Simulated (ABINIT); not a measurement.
# LiBeH₃: infrared lines

LiBeH₃, cubic, space group Pm3̄m (No. 221); a = 3.121 Å. The modes were computed with LDA in ABINIT, at the computed lattice constants. Each line is drawn with a width of 10 cm⁻¹, chosen for the plot; the lines are those of transverse modes, and the longitudinal ones of polar modes lie higher.

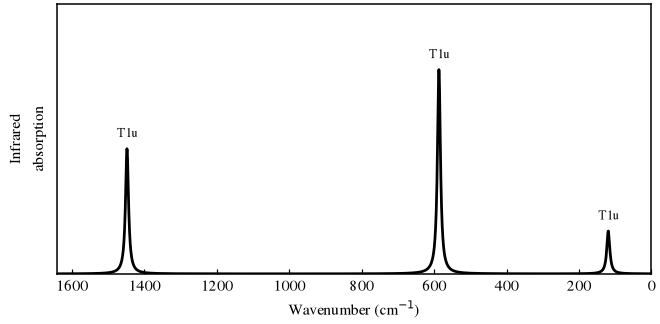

Of the 15 modes at the zone centre three are acoustic. The other 12 lie at four frequencies. The strongest infrared line is the T1u one at 586.6 cm⁻¹. The vibrations raise the dielectric constant from 6.44 (electrons alone) to 93.0.

| frequency (cm⁻¹) | modes | symmetry | infrared (strongest = 100) |
| --- | --- | --- | --- |
| 119.0 | 3 | T1u | 21 |
| 586.6 | 3 | T1u | 100 |
| 811.6 | 3 | T2u | 0 |
| 1447.8 | 3 | T1u | 61 |

The structure was drawn up for calculations; no measured crystal of this kind stands behind it.

Measured cost of this study's runs, whether or not they are used above (ABINIT, LDA, LiBeH3, 5 atoms, k-mesh 8×8×8, cutoff 47 Ha), on shared hosts:

| run | hardware | wall time |
| --- | --- | --- |
| single point | 4 MPI ranks of Arm Neoverse V1 | 4.5 s |
| zone-centre linear response | 4 MPI ranks of Arm Neoverse V1 | 2.4 min |
| zone-centre analysis | 1 thread of Arm Neoverse V1 | 0.53 s |

Each time is that of one step. Some steps read the files of earlier runs, which need not all be listed here.
